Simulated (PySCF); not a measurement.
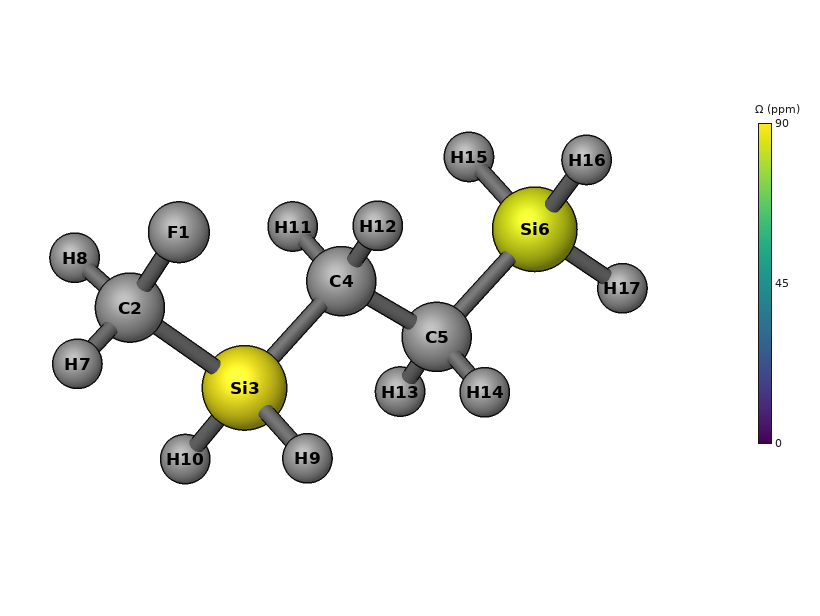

The Si atoms are coloured by the span of their shielding tensor. The geometry was computed by an optimisation with GFN2-xTB. No frequency run is at hand to confirm it as a minimum. Level of theory: GIAO PBE0/pcSseg-1 NMR shielding, non-relativistic, gas phase (PySCF 2.14.0). Principal shieldings σ11 ≤ σ22 ≤ σ33, span Ω = σ33 − σ11, skew κ = 3(σiso − σ22)/Ω.

Give the shielding tensors of the Si atoms.

```
atom    σ11    σ22    σ33   σiso     Ω     κ
 Si3  351.0  377.5  438.9  389.1  87.9  0.40
 Si6  384.5  393.2  469.0  415.5  84.6  0.79
```

Shieldings and span in ppm.

The geometry is semi-empirical. Around Si such bond lengths and angles can be off by a tenth of an ångström or more and by several degrees, and values that hang on the shape move with them.

Timing: the PBE0/pcSseg-1 NMR shielding run behind this (17 atoms in its input) took 25 s of wall time on one thread of Arm Neoverse V1, with a peak memory of 0.77 GiB. The host was shared, so the time is rough.
